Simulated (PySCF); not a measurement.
```
atom    x (Å)    y (Å)    z (Å)
   C   2.5105  -0.7089  -0.6829
   C   1.4296   0.3282  -0.4130
   O   0.7883   0.0414   0.7997
  Si  -0.7772  -0.0643   1.1987
   C  -2.1631  -0.4315  -0.0181
   C  -2.1241   1.0400   0.4887
   H   2.0623  -1.6933  -0.7926
   H   3.2082  -0.7379   0.1501
   H   3.0494  -0.4578  -1.5925
   H   1.8766   1.3265  -0.3304
   H   0.7083   0.3434  -1.2363
   H  -0.6941  -0.5451   2.5536
   H  -1.9682  -0.5648  -1.0754
   H  -3.0366  -0.9944   0.2799
   H  -1.8989   1.7859  -0.2645
   H  -2.9786   1.3416   1.0780
```

Geometry: GFN2-xTB, NEB image 0 of 0 to 8.

These are results of PySCF, PBE0/pcSseg-1, SCF density, gas phase, non-relativistic, not measurements.

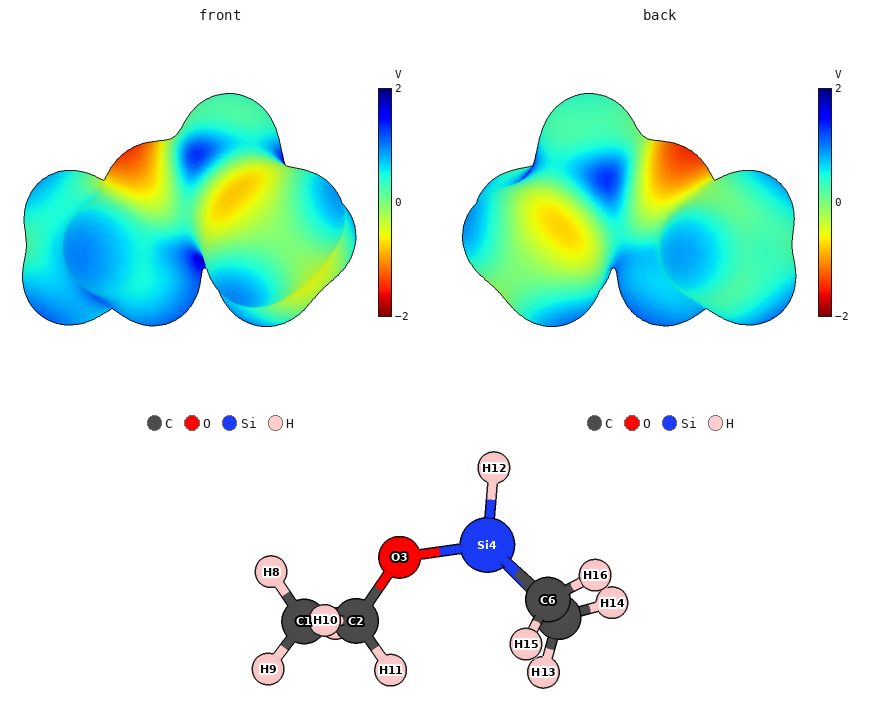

C$_{4}$H$_{10}$OSi (SMILES CCO[SiH]1CC1). The electrostatic potential painted on the density surface at 0.004 e/bohr³, seen from the front and from behind; the colour scale runs from red (negative) to blue (positive). The bare structure is drawn below in the same view.

Where is the surface potential most negative and most positive?

The most negative region (about −1.4 V) lies over O3, the most positive (about +1.6 V) over Si4. O3 is a likely acceptor of a hydrogen bond.

What dipole moment does the calculation give?

Its dipole moment is 1.13 D.

The PBE0/pcSseg-1 NMR shielding run behind this (16 atoms in its input) took 22 s (wall time) on one thread of Arm Neoverse V1, with a peak memory of 0.75 GiB. The host was shared with other jobs, which can slow a run.
